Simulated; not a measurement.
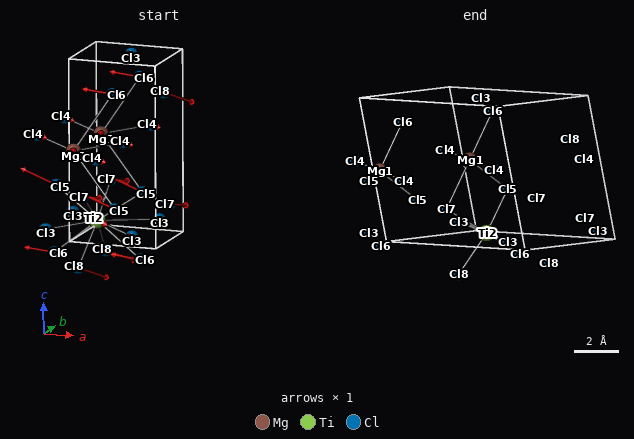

The structure of solid MgTiCl₆ (built on the TiAlNi6-123 type type) before (left) and after (right) a relaxation, at one scale. The red arrows give the displacements (the part carried along by the change of the cell is left out), at their true length.

The picture is a ball-and-stick view of the cell of the calculation, seen slightly off an axis.

Case: shaken.

Computed with DFT, PBEsol, plane waves, PAW.

Input
```yaml
crystal:
  lattice:
    - [4.2087190192, -0.035154872, -0.0433110974]
    - [-0.035154872, 4.3362940246, -0.0294764429]
    - [-0.087759368, -0.0597268173, 8.6600171523]
  atoms:
    - { symbol: Mg, position: [0.0513062654, 0.0025957481, 0.4971991382] }
    - { symbol: Ti, position: [0.0136872545, -0.0236596921, 0.0235931358] }
    - { symbol: Cl, position: [0.5507132132, 0.5465839031, -0.002234153] }
    - { symbol: Cl, position: [0.4702993224, 0.50764938, 0.5140864677] }
    - { symbol: Cl, position: [0.5286749312, 0.0063244479, 0.1957279045] }
    - { symbol: Cl, position: [0.5013231657, 0.0110143387, 0.8256943035] }
    - { symbol: Cl, position: [0.0038072336, 0.494553491, 0.1981474404] }
    - { symbol: Cl, position: [-0.0444100404, 0.4541742417, 0.8113902712] }
kpoints:
  mp_grid: { grid: [4, 4, 2] }
hamiltonian:
  xc: pbesol
scf:
  occupations: { method: fermi_dirac, width: 0.05 }
relax:
  f_tol: 0.01
  cell: {}
  max_steps: 120
```

Command:
```bash
dft run input.yaml --threads 4 --pin off --max-ram 4608MiB --backend cpu --events-out ev --progress --plain --runs-dir out
```

Describe what moved and what it gained.

Answer. Cl8 moves most relative to the cell: 2.28 Å along [0 3 −1]. By element the largest moves are Cl 2.28 Å, Ti 0.87 Å, Mg 0.56 Å. The volume changes by +27.3 %, with a 4.209 → 6.471 Å (+53.7 %), b 4.337 → 6.470 Å (+49.2 %), c 8.661 → 7.089 Å (−18.1 %), α 90.8° → 105.2°, β 91.2° → 105.2°, γ 90.9° → 44.9°. Near-neighbour distances that change, for instance: Cl6–Cl8 2.694 → 8.890 Å, Ti2–Cl5 2.556 → 5.980 Å, Ti2–Cl3 2.678 → 5.987 Å, Mg1–Cl4 2.790 → 5.978 Å. New near contacts form: Mg1–Cl7 (3.38 → 2.53 Å), Mg1–Cl8 (3.66 → 2.53 Å). Near contacts open: Mg1–Cl4 (2.79 → 5.98 Å), Ti2–Cl3 (2.68 → 5.99 Å), Ti2–Cl5 (2.56 → 5.98 Å), Ti2–Cl6 (2.73 → 4.99 Å). Bond angles that change, for instance: Cl3–Ti2–Cl7 131.6° → 81.2°, Cl5–Ti2–Cl8 116.3° → 162.2°, Cl3–Ti2–Cl5 55.6° → 98.9°. The space group (tolerance 0.01 Å) goes from P1 (No. 1) to C2 (No. 5). After 70 accepted moves (78 points after the start) the energy has fallen by 1094 meV per atom. The largest force component goes from 1.9 to 0.0028 eV/Å. Pressure: 2.88 GPa at the start and 0.00 GPa at the end. The line search rejected the trial steps at points 33, 46, 64, 75 of the run, counted from 0. The SCF was repeated 4 times at an unchanged geometry on a basis and grid sized afresh for the cell, which shifted the energy by 51.3 meV per atom at most.

Limits of the set-up: without a dispersion correction the spacing of layers or molecules that only dispersion holds together is unreliable.

The PBEsol relaxation behind this (8 atoms in its input) took 11 min of wall time on 4 threads of Intel Xeon at 2.5 GHz (Skylake/Cascade Lake), with a peak memory of 0.59 GiB. The host was shared with other jobs. The program was a development build.
